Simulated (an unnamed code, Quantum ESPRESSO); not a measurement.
# Gate doping of 1T-SnCl2, 1 layer, part 2 of 7

Aim: where the induced charge goes and how the bands change when 1T-SnCl2, 1 layer is doped by a gate.

Quantum ESPRESSO 7.5; plane-wave DFT, LDA, GBRV ultrasoft pseudopotentials; geometry by the unnamed code with PAW datasets.

So far: The starting structure; Geometry from the unnamed code.

## Step 3: Ground state: neutral sheet, no gate

The neutral sheet is the reference for densities and bands.

Level of this step: plane-wave DFT, LDA, GBRV ultrasoft pseudopotentials (Quantum ESPRESSO 7.5).

File g0.in:

```
&control
  prefix = 'g0'
  outdir = './out'
  pseudo_dir = './pseudo'
  calculation = 'scf'
  tprnfor = .true.
  tefield = .true.
  dipfield = .true.
/
&system
  ibrav = 0
  nat = 3
  ntyp = 2
  ecutwfc = 40
  ecutrho = 200
  occupations = 'smearing'
  smearing = 'fd'
  degauss = 0.004
  edir = 3
  emaxpos = 0.221759
  eopreg = 0.01
  eamp = 0.0
  nbnd = 20
/
&electrons
  conv_thr = 1e-07
  mixing_beta = 0.4
  electron_maxstep = 120
  mixing_mode = 'local-TF'
/
ATOMIC_SPECIES
  Cl  35.4500  cl_lda_v1.4.uspp.F.UPF
  Sn  118.7100  sn_lda_v1.4.uspp.F.UPF
CELL_PARAMETERS angstrom
  4.29113253603930 -0.00000000000000 0.00000000000000
  -2.14556626801965 3.71622978721598 -0.00000000000000
  0.00000000000000 -0.00000000000000 24.81193167830000
ATOMIC_POSITIONS crystal
  Cl  0.666666666667 0.333333333333 0.439856463370
  Sn  0.000000000000 0.000000000000 0.500000522520
  Cl  0.333333333333 0.666666666667 0.560143014109
K_POINTS automatic
  12 12 1 0 0 0
```

The run is started by

```
OMP_NUM_THREADS=1 mpirun -n 4 pw.x -nk 4 -in g0.in > g0.out
```

The log of the run:

```text
Program PWSCF v.7.5 starts
[citation notice left out]

     Parallel version (MPI & OpenMP), running on       4 processor cores
     Number of MPI processes:                 4
     Threads/MPI process:                     1

     MPI processes distributed on     1 nodes
[...]
Current dimensions of program PWSCF are:
     Max number of different atomic species (ntypx) = 10
     Max number of k-points (npk) =  40000
     Max angular momentum in pseudopotentials (lmaxx) =  4
     Presently no symmetry can be used with electric field

     K-points division:     npool     =       4
     Subspace diagonalization in iterative solution of the eigenvalue problem:
     a serial algorithm will be used

     G-vector sticks info
     --------------------
     sticks:   dense  smooth     PW     G-vecs:    dense   smooth      PW
     Sum         913     733    223               127687    91365   16035

     Using Slab Decomposition

     bravais-lattice index     =            0
     lattice parameter (alat)  =       8.1091  a.u.
     unit-cell volume          =    2670.1254 (a.u.)^3
     number of atoms/cell      =            3
     number of atomic types    =            2
     number of electrons       =        28.00
     number of Kohn-Sham states=           20
     kinetic-energy cutoff     =      40.0000  Ry
     charge density cutoff     =     200.0000  Ry
     scf convergence threshold =      1.0E-07
     mixing beta               =       0.4000
     number of iterations used =            8  local-TF  mixing
     Exchange-correlation=  SLA  PZ   NOGX NOGC
                           (   1   1   0   0   0   0   0)

     celldm(1)=   8.109065  celldm(2)=   0.000000  celldm(3)=   0.000000
     celldm(4)=   0.000000  celldm(5)=   0.000000  celldm(6)=   0.000000

     crystal axes: (cart. coord. in units of alat)
               a(1) = (   1.000000  -0.000000   0.000000 )
               a(2) = (  -0.500000   0.866025  -0.000000 )
               a(3) = (   0.000000  -0.000000   5.782141 )

     reciprocal axes: (cart. coord. in units 2 pi/alat)
               b(1) = (  1.000000  0.577350  0.000000 )
               b(2) = (  0.000000  1.154701  0.000000 )
               b(3) = (  0.000000  0.000000  0.172946 )

     PseudoPot. # 1 for Cl read from file:
     ./pseudo/cl_lda_v1.4.uspp.F.UPF
     Pseudo is Ultrasoft + core correction, Zval =  7.0
     Generated by new atomic code, or converted to UPF format
     Using radial grid of  909 points,  6 beta functions with:
                l(1) =   0
                l(2) =   0
                l(3) =   1
                l(4) =   1
                l(5) =   2
                l(6) =   2
     Q(r) pseudized with  8 coefficients,  rinner =    1.300   1.300   1.300
                                                       1.300   1.300

     PseudoPot. # 2 for Sn read from file:
     ./pseudo/sn_lda_v1.4.uspp.F.UPF
     Pseudo is Ultrasoft + core correction, Zval = 14.0
     Generated by new atomic code, or converted to UPF format
     Using radial grid of  891 points,  6 beta functions with:
                l(1) =   0
                l(2) =   0
                l(3) =   1
                l(4) =   1
                l(5) =   2
                l(6) =   2
     Q(r) pseudized with  8 coefficients,  rinner =    1.350   1.350   1.350
                                                       1.350   1.350

     atomic species   valence    mass     pseudopotential
     Cl                7.00    35.45000     Cl( 1.00)
     Sn               14.00   118.71000     Sn( 1.00)

     No symmetry found

   Cartesian axes

     site n.     atom                  positions (alat units)
         1        Cl     tau(   1) = (   0.5000000   0.2886751   2.5433119  )
         2        Sn     tau(   2) = (   0.0000000   0.0000000   2.8910733  )
         3        Cl     tau(   3) = (  -0.0000000   0.5773503   3.2388257  )

     number of k points=    74  Fermi-Dirac smearing, width (Ry)=  0.0040
                       cart. coord. in units 2pi/alat
        k(    1) = (   0.0000000   0.0000000   0.0000000), wk =   0.0138889
        k(    2) = (   0.0000000   0.0962250   0.0000000), wk =   0.0277778
        k(    3) = (   0.0000000   0.1924501   0.0000000), wk =   0.0277778
        k(    4) = (   0.0000000   0.2886751   0.0000000), wk =   0.0277778
        k(    5) = (   0.0000000   0.3849002   0.0000000), wk =   0.0277778
        k(    6) = (   0.0000000   0.4811252   0.0000000), wk =   0.0277778
        k(    7) = (   0.0000000  -0.5773503   0.0000000), wk =   0.0138889
        k(    8) = (   0.0833333   0.0481125   0.0000000), wk =   0.0277778
        k(    9) = (   0.0833333   0.1443376   0.0000000), wk =   0.0277778
        k(   10) = (   0.0833333   0.2405626   0.0000000), wk =   0.0277778
[...]
k(   74) = (  -0.5000000  -0.8660254   0.0000000), wk =   0.0138889

     Dense  grid:   127687 G-vectors     FFT dimensions: (  40,  40, 216)

     Smooth grid:    91365 G-vectors     FFT dimensions: (  36,  36, 192)

     Initial potential from superposition of free atoms

     starting charge      27.0000, renormalised to      28.0000

     negative rho (up, down):  3.121E-02 0.000E+00

     Adding external electric field

     Computed dipole along edir(3) :
        Dipole                0.0000 Ry au,          0.0000 Debye
        Dipole field          0.0000 Ry au,

        Potential amp.       -0.0000 Ry
        Total length         46.4189 bohr

     Starting wfcs are   17 randomized atomic wfcs +    3 random wfcs

     Self-consistent Calculation

     iteration #  1     ecut=    40.00 Ry     beta= 0.40
     Davidson diagonalization with overlap
     ethr =  1.00E-02,  avg # of iterations =  8.0

     negative rho (up, down):  3.172E-02 0.000E+00

     Adding external electric field

     Computed dipole along edir(3) :
        Dipole                0.0117 Ry au,          0.0299 Debye
        Dipole field          0.0001 Ry au,

        Potential amp.       -0.0051 Ry
        Total length         46.4189 bohr

     total energy              =    -225.73146294 Ry
     estimated scf accuracy    <       0.29791962 Ry

     iteration #  2     ecut=    40.00 Ry     beta= 0.40
[...]
negative rho (up, down):  3.856E-02 0.000E+00

[...]
estimated scf accuracy    <       0.00094000 Ry

     iteration #  7     ecut=    40.00 Ry     beta= 0.40
[...]
negative rho (up, down):  4.093E-02 0.000E+00

[...]
Dipole                0.1936 Ry au,          0.4920 Debye
[...]
total energy              =    -225.65535795 Ry
     estimated scf accuracy    <       0.00064395 Ry

     iteration #  8     ecut=    40.00 Ry     beta= 0.40
[...]
negative rho (up, down):  3.700E-02 0.000E+00

[...]
Dipole                0.1354 Ry au,          0.3442 Debye
[...]
total energy              =    -225.65510277 Ry
     estimated scf accuracy    <       0.00045924 Ry

     iteration #  9     ecut=    40.00 Ry     beta= 0.40
[...]
c_bands:  1 eigenvalues not converged
[...]
negative rho (up, down):  3.451E-02 0.000E+00

[...]
Dipole                0.0897 Ry au,          0.2280 Debye
[...]
total energy              =    -225.65502971 Ry
     estimated scf accuracy    <       0.00024726 Ry

     iteration # 10     ecut=    40.00 Ry     beta= 0.40
[...]
negative rho (up, down):  3.324E-02 0.000E+00

[...]
Dipole                0.0455 Ry au,          0.1157 Debye
[...]
total energy              =    -225.65490360 Ry
     estimated scf accuracy    <       0.00025145 Ry

     iteration # 11     ecut=    40.00 Ry     beta= 0.40
[...]
negative rho (up, down):  3.125E-02 0.000E+00

[...]
Dipole                0.0187 Ry au,          0.0475 Debye
[...]
total energy              =    -225.65486103 Ry
     estimated scf accuracy    <       0.00012504 Ry

     iteration # 12     ecut=    40.00 Ry     beta= 0.40
[...]
c_bands:  1 eigenvalues not converged
[...]
negative rho (up, down):  3.059E-02 0.000E+00

[...]
Dipole                0.0070 Ry au,          0.0177 Debye
[...]
total energy              =    -225.65484784 Ry
     estimated scf accuracy    <       0.00004581 Ry

     iteration # 13     ecut=    40.00 Ry     beta= 0.40
[...]
negative rho (up, down):  2.974E-02 0.000E+00

[...]
Dipole                0.0020 Ry au,          0.0052 Debye
[...]
total energy              =    -225.65484549 Ry
     estimated scf accuracy    <       0.00001001 Ry

     iteration # 14     ecut=    40.00 Ry     beta= 0.40
[...]
negative rho (up, down):  2.950E-02 0.000E+00

[...]
Dipole                0.0026 Ry au,          0.0066 Debye
[...]
total energy              =    -225.65484340 Ry
     estimated scf accuracy    <       0.00000302 Ry

     iteration # 15     ecut=    40.00 Ry     beta= 0.40
[...]
negative rho (up, down):  2.904E-02 0.000E+00

[...]
Dipole                0.0002 Ry au,          0.0005 Debye
[...]
total energy              =    -225.65484110 Ry
     estimated scf accuracy    <       0.00000119 Ry

     iteration # 16     ecut=    40.00 Ry     beta= 0.40
[...]
negative rho (up, down):  2.894E-02 0.000E+00

[...]
Dipole                0.0001 Ry au,          0.0002 Debye
[...]
total energy              =    -225.65484106 Ry
     estimated scf accuracy    <       0.00000022 Ry

     iteration # 17     ecut=    40.00 Ry     beta= 0.40
[...]
negative rho (up, down):  2.890E-02 0.000E+00

[...]
Dipole                0.0003 Ry au,          0.0008 Debye
[...]
End of self-consistent calculation

          k = 0.0000 0.0000 0.0000 ( 11417 PWs)   bands (ev):

   -25.1521 -25.1419 -25.1419 -25.1298 -25.1298 -18.8559 -18.4300 -10.3162
    -6.7222  -6.7222  -6.6184  -6.6184  -6.3589  -5.5375  -2.5530  -0.8120
    -0.8119   1.6810   1.9052   2.2437

          k = 0.0000 0.0962 0.0000 ( 11362 PWs)   bands (ev):

   -25.1515 -25.1431 -25.1419 -25.1299 -25.1289 -18.8368 -18.4214 -10.3508
    -6.9386  -6.8384  -6.6597  -6.5523  -6.3525  -5.4065  -2.3839  -0.9037
    -0.7469   1.8017   1.9583   2.3286

          k = 0.0000 0.1925 0.0000 ( 11366 PWs)   bands (ev):

   -25.1503 -25.1464 -25.1420 -25.1303 -25.1265 -18.7827 -18.3990 -10.4514
    -7.3204  -7.0227  -6.8098  -6.5012  -6.3502  -5.1834  -2.0148  -0.9924
    -0.5785   2.0614   2.1282   2.5664

          k = 0.0000 0.2887 0.0000 ( 11396 PWs)   bands (ev):

   -25.1521 -25.1476 -25.1424 -25.1305 -25.1231 -18.7029 -18.3718 -10.6019
    -7.7011  -7.2103  -6.9492  -6.4873  -6.3560  -5.0563  -1.7597  -0.7639
    -0.3713   2.3262   2.4116   2.6611

          k = 0.0000 0.3849 0.0000 ( 11416 PWs)   bands (ev):

   -25.1568 -25.1463 -25.1428 -25.1303 -25.1196 -18.6133 -18.3517 -10.7655
    -8.0097  -7.3685  -7.0220  -6.4944  -6.3690  -5.0563  -1.6542  -0.3363
    -0.1924   2.2600   2.6856   2.8911

          k = 0.0000 0.4811 0.0000 ( 11416 PWs)   bands (ev):

   -25.1604 -25.1455 -25.1431 -25.1300 -25.1171 -18.5360 -18.3467 -10.8923
    -8.2079  -7.4731  -7.0397  -6.5061  -6.3849  -5.1113  -1.5915  -0.0802
    -0.0226   2.1028   3.1731   3.2485

[...]
the Fermi energy is    -3.5844 ev

!    total energy              =    -225.65484110 Ry
     estimated scf accuracy    <       0.00000005 Ry
     smearing contrib. (-TS)   =      -0.00000000 Ry
     internal energy E=F+TS    =    -225.65484110 Ry

     The total energy is F=E-TS. E is the sum of the following terms:
     one-electron contribution =   -1029.03508981 Ry
     hartree contribution      =     519.74091257 Ry
     xc contribution           =     -61.00425440 Ry
     ewald contribution        =     344.64359053 Ry
     electric field correction =       0.00000000 Ry

     convergence has been achieved in  17 iterations

     negative rho (up, down):  2.890E-02 0.000E+00

     Forces acting on atoms (cartesian axes, Ry/au):

     atom    1 type  1   force =     0.00000038   -0.00000087    0.01476366
     atom    2 type  2   force =    -0.00000105    0.00000155    0.00061950
     atom    3 type  1   force =     0.00000067   -0.00000068   -0.01538316

     Total force =     0.021331     Total SCF correction =     0.001125

[...]
=------------------------------------------------------------------------------=
   JOB DONE.
=------------------------------------------------------------------------------=
```

This step gave:

| Quantity | Value |
| --- | --- |
| free energy | -3070.1905 eV |
| Fermi energy | -3.584 eV |
| dipole along the normal | 1.67e-4 e·Å |
| valence top, on the run's zero | -4.755 eV |
| conduction bottom, on the run's zero | -2.553 eV |
| gap by band count | 2.202 eV |

The run needed 17 iterations to bring the estimated error under 1e-07 Ry.

## Step 4: Valence density

The density shows how far the electrons spill into the vacuum.

File g0.rho.in:

```
&inputpp
  prefix = 'g0'
  outdir = './out'
  filplot = 'g0.rho.dat'
  plot_num = 0
/
```

The run is started by

```
OMP_NUM_THREADS=1 mpirun -n 4 pp.x -in g0.rho.in > g0.rho.out
```

The log of the run:

```text
[banner, memory and clock lines left out]
Program POST-PROC v.7.5 starts

          URL

     ./out/g0.save/

     IMPORTANT: XC functional enforced from input :
     Exchange-correlation= PZ
                           (   1   1   0   0   0   0   0)
     Any further DFT definition will be discarded
     Please, verify this is what you really want

     negative rho (up, down):  2.890E-02 0.000E+00

     Adding external electric field

     Computed dipole along edir(3) :
        Dipole                0.0003 Ry au,          0.0008 Debye
        Dipole field          0.0000 Ry au,

        Potential amp.       -0.0001 Ry
        Total length         46.4189 bohr

     Calling punch_plot, plot_num =   0
     Writing data to file  g0.rho.dat
     Message from routine chdens:
     namelist plot not found or invalid, exiting
```

This step gave:

| Item | Value |
| --- | --- |
| electrons by integration | 28.00 e |

Mean over planes. Table of valence density, planar mean by z:

```tsv
z (Å)	valence density, planar mean (e/Å³)
7	4.1e-6
8	1.1e-4
9	0.00311
10	0.0847
11	0.313
12	0.518
13	0.346
14	0.301
15	0.0472
16	0.00165
17	5.9e-5
```

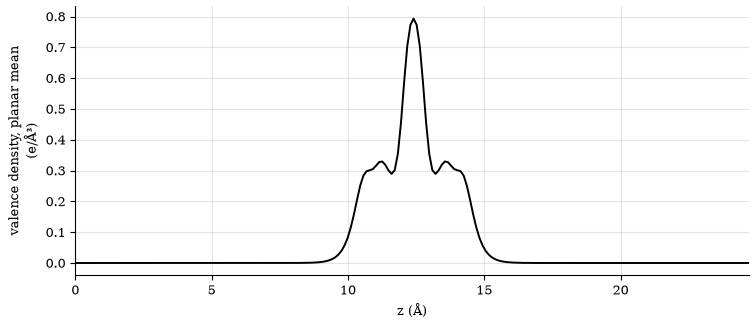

Valence density, planar mean, plotted against z.

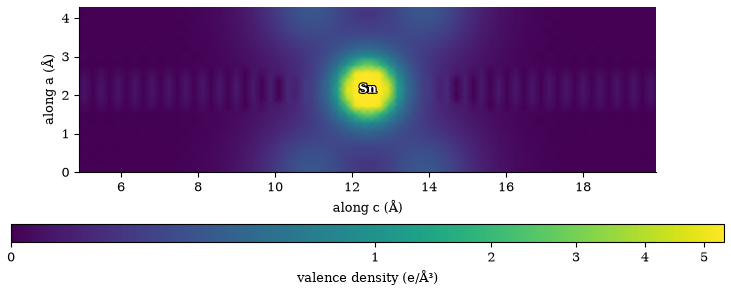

Valence density in the ca plane at fractional y = 0.000, with atoms of Sn within 0.2 Å of it. It is the smooth field of the valence electrons, not physical close to the nuclei. The map starts off the cell's origin, so that atoms lie inside it. The colour scale is stretched toward low values. The far vacuum is left out of the map.

## Step 5: Electrostatic potential

The neutral sheet's potential is written as the reference.

File g0.pot.in:

```
&inputpp
  prefix = 'g0'
  outdir = './out'
  filplot = 'g0.pot.dat'
  plot_num = 11
/
```

The run is started by

```
OMP_NUM_THREADS=1 mpirun -n 4 pp.x -in g0.pot.in > g0.pot.out
```

[end of part 2 of 7]

[Logs are printed without paths, hosts, clocks, repeated set-up lines and the standing remarks that a program may print on its own settings, such as how far it seeks lower states.]

[Hosts, paths, dates, database ids (printed as entryN), source tags and the programs' standing remarks are cut or masked in the printed files.]

[Maps of the electrostatic potential energy from the unnamed code leave out the sawtooth potential of an applied field or a dipole correction, so their vacuum need not be flat; planar profiles and work functions include it.]
